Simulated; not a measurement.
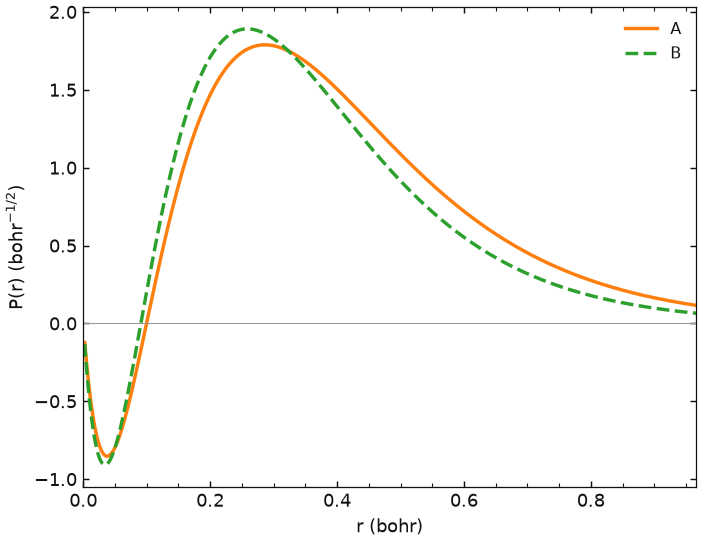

Two nuclei with the same 18 electrons, [Ar], were computed: Sc³⁺; V⁵⁺. All numbers are computed, not measured: non-relativistic Kohn-Sham, LB94 model potential, spin-unpolarised, spherical densities, point nucleus (the in-house radial solver).

The plot shows P(r) = r R(r) of the 2s orbital in both runs.

Question: Assign A and B.

Answer: A is Sc³⁺ (⟨r⟩ = 0.345 bohr, eigenvalue −524.5 eV); B is V⁵⁺ (⟨r⟩ = 0.310 bohr, eigenvalue −702.0 eV). The larger nuclear charge pulls the orbital in.

Run times: of two timed runs behind this, the shorter took 1.6 s of wall time and the longer 4.9 s, on one thread (processor not recorded).
